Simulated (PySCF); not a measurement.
# Fluorodihydroxyborane (BFH2O2): NMR shifts, electronic excitations and K edges in gas and solvents

Aim: compute the NMR shifts, electronic excitations and K edges of Fluorodihydroxyborane (BFH2O2) (`OB(O)F`), and see what a dielectric continuum does where one was used.

The runs use PySCF 2.14.0, with density-fitted response routines of our own; the level of theory stands in each step. All values are computed, except where a source is named. Atoms count from 0, in the outputs and in this text.

### Step 1. Starting geometry

6 atoms, charge 0, multiplicity 1; geometry from: GFN2-xTB.

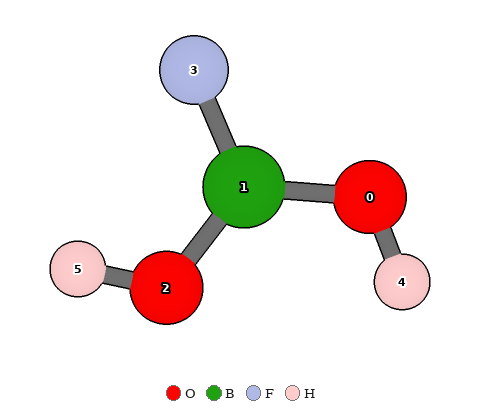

As it starts; oxygen red, boron green, fluorine light blue, hydrogen pink, atoms numbered; sticks join atoms by distance.

### Step 2. Optimising the geometry at PBE0-D3(BJ)/def2-SVP

Job settings and geometry (Å):

```
{"job": {"xc": "PBE0", "basis": "def2-SVP", "d3": "d3bj", "grid": 1, "kind": "geom"}, "charge": 0, "multiplicity": 1}
O      1.350396     0.189958    -0.008282
B      0.019529     0.299838     0.003905
O     -0.809631    -0.759404    -0.015608
F     -0.496233     1.535427     0.035498
H      1.683983    -0.705945    -0.032231
H     -1.744921    -0.557884    -0.004856
```

Log:

```text
step   0  E = -276.02074747  max force = 0.014325
step   1  E = -276.02147189  max force = 0.004733
step   2  E = -276.02146570  max force = 0.001987
step   3  E = -276.02151176  max force = 0.000487
step   4  E = -276.02151823  max force = 0.000563
step   5  E = -276.02152476  max force = 0.000678
step   6  E = -276.02152766  max force = 0.000526
step   7  E = -276.02152767  max force = 0.000134
optimisation converged
```

Wall time 24 s (1 thread, shared host).

Relaxation path:

| step | energy from step 0 (eV) | largest force component (eV/Å) |
| --- | --- | --- |
| 0 | 0.0000 | 0.7366 |
| 1 | -0.0197 | 0.2434 |
| 2 | -0.0195 | 0.1022 |
| 3 | -0.0208 | 0.0250 |
| 4 | -0.0210 | 0.0290 |
| 5 | -0.0212 | 0.0349 |
| 6 | -0.0212 | 0.0270 |
| 7 | -0.0212 | 0.0069 |

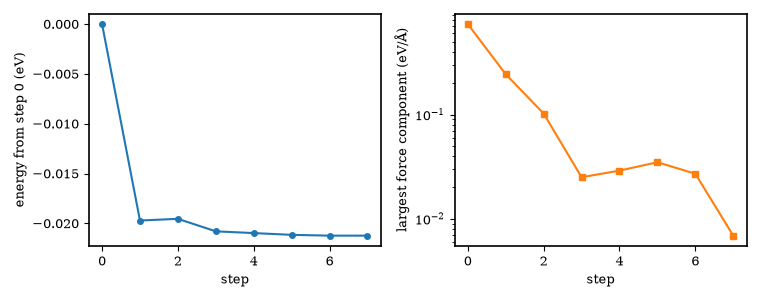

Energy and largest force along the relaxation.

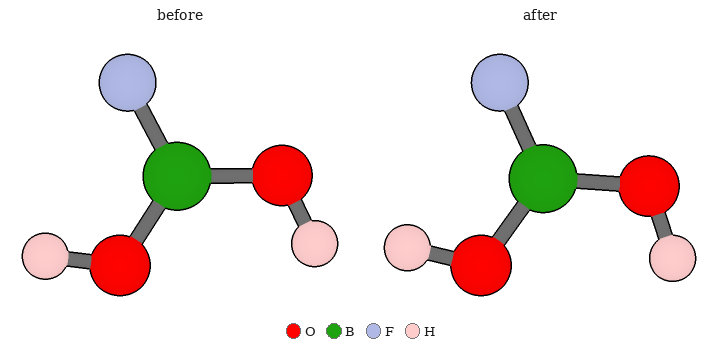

The geometry before (left) and after (right).

Distances of close pairs at the start and the end, largest changes first:

| bond | before (Å) | after (Å) | change (Å) |
| --- | --- | --- | --- |
| O0–B1 | 1.335 | 1.349 | +0.014 |
| B1–O2 | 1.345 | 1.358 | +0.012 |
| B1–F3 | 1.339 | 1.333 | -0.006 |
| O0–H4 | 0.956 | 0.962 | +0.006 |
| O2–H5 | 0.957 | 0.962 | +0.005 |

The next job starts from the end point, and lists it.

| at the end point | value |
| --- | --- |
| point group (found at 0.08 Å tolerance) | Cs |
| rotational constants (GHz, main isotopes) | 10.308, 9.960, 5.066 |
| dipole moment (D) | 1.98 |

### Step 3. Nuclear shieldings: PBE0/pcSseg-1 in methanol

Job settings and geometry (Å):

```
{"job": {"kind": "nmr", "xc": "PBE0", "basis": "pcSseg-1", "solvent": "methanol", "pop": true}, "charge": 0, "multiplicity": 1}
O      1.452299     0.143461    -0.094300
B      0.120490     0.358680    -0.094904
O     -0.770732    -0.665362    -0.095022
F     -0.311044     1.619793    -0.095101
H      1.664023    -0.794772    -0.094006
H     -1.682349    -0.357600    -0.096868
```

With the program's defaults for keys left out, this is: GIAO PBE0/pcSseg-1 NMR shielding, non-relativistic, IEF-PCM methanol.

Log:

```text
coarse grid: 5584 points
cycle   1  E = -276.0436775998  dE =  5.307e-01  |g| = 8.887e-01  |ddm| = 2.025e+00
cycle   2  E = -275.9566653989  dE =  8.701e-02  |g| = 1.156e+00  |ddm| = 9.072e-01
cycle   3  E = -276.1735895457  dE = -2.169e-01  |g| = 4.851e-02  |ddm| = 5.193e-01
cycle   4  E = -276.1738774198  dE = -2.879e-04  |g| = 2.993e-02  |ddm| = 3.449e-02
cycle   5  E = -276.1739981486  dE = -1.207e-04  |g| = 4.924e-03  |ddm| = 1.330e-02
cycle   6  E = -276.1740019439  dE = -3.795e-06  |g| = 8.827e-04  |ddm| = 3.047e-03
final grid: 55976 points
cycle   7  E = -276.2197294339  dE = -3.500e-05  |g| = 6.595e-03  |ddm| = 1.138e-02
cycle   8  E = -276.2197225997  dE =  6.834e-06  |g| = 9.291e-03  |ddm| = 6.708e-03
cycle   9  E = -276.2197362349  dE = -1.364e-05  |g| = 2.622e-04  |ddm| = 3.982e-03
cycle  10  E = -276.2197362391  dE = -4.195e-09  |g| = 2.151e-04  |ddm| = 1.968e-04
cycle  11  E = -276.2197362457  dE = -6.540e-09  |g| = 1.336e-05  |ddm| = 8.685e-05
cycle  12  E = -276.2197362457  dE = -3.331e-11  |g| = 5.435e-06  |ddm| = 1.377e-05
converged SCF energy = -276.2197362457

GIAO shielding tensors (ppm)
atom      isotropic    diamagn.    paramagn.     s11        s22        s33       span
  0 O      256.495     388.204    -131.709    174.642    290.994    303.847    129.204
  1 B       83.008     195.289    -112.282     68.065     83.044     97.914     29.849
  2 O      251.972     389.578    -137.607    174.583    279.562    301.770    127.186
  3 F      318.227     470.046    -151.820    212.074    362.176    380.430    168.355
  4 H       27.074      30.490      -3.416     20.132     23.383     37.709     17.577
  5 H       27.166      30.117      -2.951     20.362     22.878     38.258     17.896
```

Run time: 11 s. Hardware: 1 thread, shared host.

The references, computed at this level on geometries of the same kind, shield at (ppm): ¹H TMS 31.24, ¹⁹F CFCl3 180.5, ¹⁷O H2O 343.0, ¹¹B BF3·OEt2 101.4. Their shielding less the atom's gives the shift. The references are single molecules in the same continuum, so shifts against H2O, NH3, PH3, H3PO4 or CFCl3 are not on the usual liquid scales and can be off by tens of ppm. Atoms listed in one row are averaged.

| atoms | environment | σ (ppm) | δ (ppm) |
| --- | --- | --- | --- |
| H4, H5 | hydrogen on an oxygen bonded to B | 27.12 | 4.12 |
| O0, O2 | oxygen bonded to B, H | 254.2 | 88.7 |
| B1 | boron bonded to F, 2 O | 83.0 | 18.3 |
| F3 | fluorine bonded to B | 318.2 | -137.7 |

Charges from the same density, by scheme (e):

| atoms | Mulliken | IAO | Hirshfeld | ESP fit |
| --- | --- | --- | --- | --- |
| O0, O2 | -0.44 | -0.58 | -0.28 | -0.76 |
| B1 | 0.66 | 0.73 | 0.32 | 0.90 |
| F3 | -0.34 | -0.36 | -0.17 | -0.35 |

Mulliken charges:

| atom | value (e) |
| --- | --- |
| O0 | -0.43 |
| B1 | 0.66 |
| O2 | -0.45 |
| F3 | -0.34 |
| H4 | 0.28 |
| H5 | 0.28 |

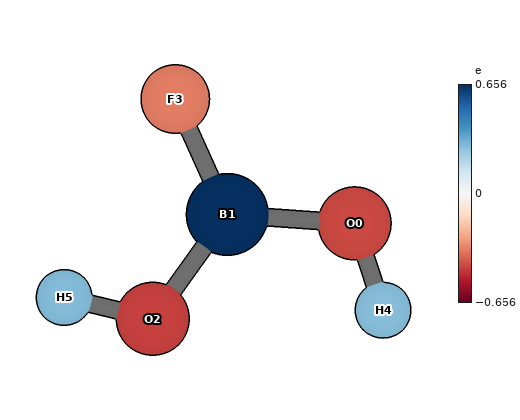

Mulliken charges, as colours on the atoms.

Mayer bond orders: O0–B1 1.23, B1–O2 1.21, B1–F3 1.04.

### Step 4. NMR shieldings: PBE0/pcSseg-1 in tetrahydrofuran

Job settings and geometry (Å):

```
{"job": {"kind": "nmr", "xc": "PBE0", "basis": "pcSseg-1", "solvent": "tetrahydrofuran", "pop": false}, "charge": 0, "multiplicity": 1}
O      1.452299     0.143461    -0.094300
B      0.120490     0.358680    -0.094904
O     -0.770732    -0.665362    -0.095022
F     -0.311044     1.619793    -0.095101
H      1.664023    -0.794772    -0.094006
H     -1.682349    -0.357600    -0.096868
```

Method: GIAO PBE0/pcSseg-1 NMR shielding, non-relativistic, IEF-PCM tetrahydrofuran.

Log:

```text
coarse grid: 5584 points
cycle   1  E = -276.0409957261  dE =  5.333e-01  |g| = 8.907e-01  |ddm| = 2.025e+00
cycle   2  E = -275.9531372022  dE =  8.786e-02  |g| = 1.160e+00  |ddm| = 9.118e-01
cycle   3  E = -276.1717366433  dE = -2.186e-01  |g| = 4.914e-02  |ddm| = 5.222e-01
cycle   4  E = -276.1720356874  dE = -2.990e-04  |g| = 3.022e-02  |ddm| = 3.519e-02
cycle   5  E = -276.1721589107  dE = -1.232e-04  |g| = 5.030e-03  |ddm| = 1.347e-02
cycle   6  E = -276.1721628677  dE = -3.957e-06  |g| = 9.093e-04  |ddm| = 3.108e-03
final grid: 55976 points
cycle   7  E = -276.2179022561  dE = -3.497e-05  |g| = 6.622e-03  |ddm| = 1.139e-02
cycle   8  E = -276.2178952881  dE =  6.968e-06  |g| = 9.351e-03  |ddm| = 6.758e-03
cycle   9  E = -276.2179091154  dE = -1.383e-05  |g| = 2.666e-04  |ddm| = 4.016e-03
cycle  10  E = -276.2179091198  dE = -4.398e-09  |g| = 2.168e-04  |ddm| = 1.989e-04
cycle  11  E = -276.2179091264  dE = -6.645e-09  |g| = 1.318e-05  |ddm| = 8.753e-05
cycle  12  E = -276.2179091265  dE = -3.388e-11  |g| = 5.161e-06  |ddm| = 1.368e-05
converged SCF energy = -276.2179091265

GIAO shielding tensors (ppm)
atom      isotropic    diamagn.    paramagn.     s11        s22        s33       span
  0 O      256.010     387.953    -131.943    174.600    290.377    303.052    128.453
  1 B       83.010     195.327    -112.316     68.252     83.091     97.688     29.436
  2 O      251.808     389.420    -137.612    175.412    278.405    301.608    126.195
  3 F      317.521     469.944    -152.423    210.935    361.508    380.121    169.186
  4 H       27.228      30.579      -3.351     20.341     23.567     37.776     17.435
  5 H       27.317      30.215      -2.898     20.567     23.043     38.341     17.774
```

Wall time 7.7 s (1 thread, shared host).

In short: δ O0 87.9, B1 18.2, F3 -137.5, H4 3.97 ppm (means over like atoms).

### Step 5. TDDFT and polarisability: CAM-B3LYP/def2-SVPD

Job settings and geometry (Å):

```
{"job": {"kind": "uv", "xc": "CAM-B3LYP", "basis": "def2-SVPD", "dynamic": true, "nstates": 6, "ntriplets": 0}, "charge": 0, "multiplicity": 1}
O      1.452299     0.143461    -0.094300
B      0.120490     0.358680    -0.094904
O     -0.770732    -0.665362    -0.095022
F     -0.311044     1.619793    -0.095101
H      1.664023    -0.794772    -0.094006
H     -1.682349    -0.357600    -0.096868
```

With the program's defaults for keys left out, this is: TDDFT CAM-B3LYP/def2-SVPD, vertical, gas phase, core orbitals frozen in the response.

Log:

```text
coarse grid: 5584 points
cycle   1  E = -276.0625274487  dE =  5.416e-01  |g| = 8.740e-01  |ddm| = 2.894e+00
cycle   2  E = -276.0263711979  dE =  3.616e-02  |g| = 1.024e+00  |ddm| = 1.571e+00
cycle   3  E = -276.2035178564  dE = -1.771e-01  |g| = 3.979e-02  |ddm| = 7.814e-01
cycle   4  E = -276.2037611409  dE = -2.433e-04  |g| = 2.270e-02  |ddm| = 4.993e-02
cycle   5  E = -276.2038371758  dE = -7.603e-05  |g| = 8.329e-03  |ddm| = 1.932e-02
cycle   6  E = -276.2038488783  dE = -1.170e-05  |g| = 6.905e-04  |ddm| = 6.400e-03
cycle   7  E = -276.2038490097  dE = -1.313e-07  |g| = 1.591e-04  |ddm| = 1.130e-03
final grid: 55976 points
cycle   8  E = -276.2528156122  dE = -3.285e-05  |g| = 2.159e-03  |ddm| = 3.317e-02
cycle   9  E = -276.2528157676  dE = -1.554e-07  |g| = 2.156e-03  |ddm| = 4.030e-03
cycle  10  E = -276.2528165210  dE = -7.534e-07  |g| = 2.079e-04  |ddm| = 1.637e-03
cycle  11  E = -276.2528165315  dE = -1.045e-08  |g| = 4.056e-05  |ddm| = 2.753e-04
cycle  12  E = -276.2528165319  dE = -4.080e-10  |g| = 1.900e-05  |ddm| = 6.582e-05
converged SCF energy = -276.2528165319

Static polarisability (au): isotropic 23.495, principal 19.074 24.366 27.045

Singlet excitations
state   eV       nm        f      main configurations
  1   8.3359    148.7   0.00000   H->L 0.92
  2   9.1975    134.8   0.05342   H->L+1 0.51, H-2->L 0.43
  3   9.4436    131.3   0.01558   H-1->L 0.89
  4   9.7744    126.8   0.05981   H-3->L 0.81, H-1->L+1 0.09
  5  10.0369    123.5   0.00293   H-2->L 0.51, H->L+1 0.40
  6  10.5463    117.6   0.00034   H->L+2 0.49, H-2->L+1 0.30, H->L+5 0.09
```

It took 14 s on 1 thread, shared host.

Frontier orbitals and where they lie:

| orbital | eV | atoms |
| --- | --- | --- |
| HOMO−3 | -12.84 | O0 62 %, O2 12 %, B1 11 % |
| HOMO−2 | -12.59 | O2 34 %, F3 26 %, O0 26 % |
| HOMO−1 | -12.54 | O2 52 %, F3 24 %, O0 15 % |
| HOMO | -11.43 | O0 48 %, O2 39 %, B1 8 % |
| LUMO | 0.34 | B1 59 %, O2 11 %, O0 10 % |
| LUMO+1 | 1.60 | O2 38 %, O0 24 %, H5 15 % |
| LUMO+2 | 2.49 | O2 26 %, O0 24 %, F3 19 % |

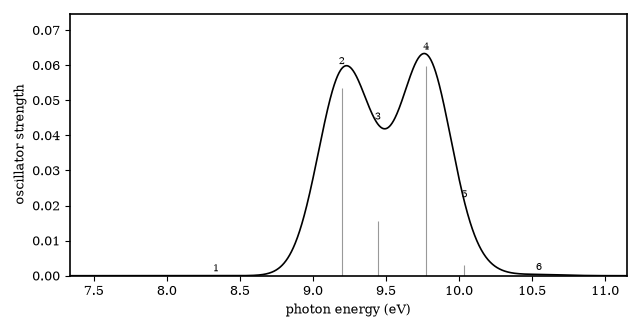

Absorption spectrum from the 6 singlet states computed; above the last one it falls off for lack of states. Lines are broadened to a width of 0.40 eV (Gaussian).

Ground-state properties from the same run:

| property | computed |
| --- | --- |
| dipole moment (D) | 1.91 |
| polarisability (Å³) | 3.48 |
| HOMO–LUMO gap (eV) | 11.77 |
| −ε(HOMO) (eV) | 11.43 |
| C6 with itself (au) | 297 |

[end of part 1 of 2]
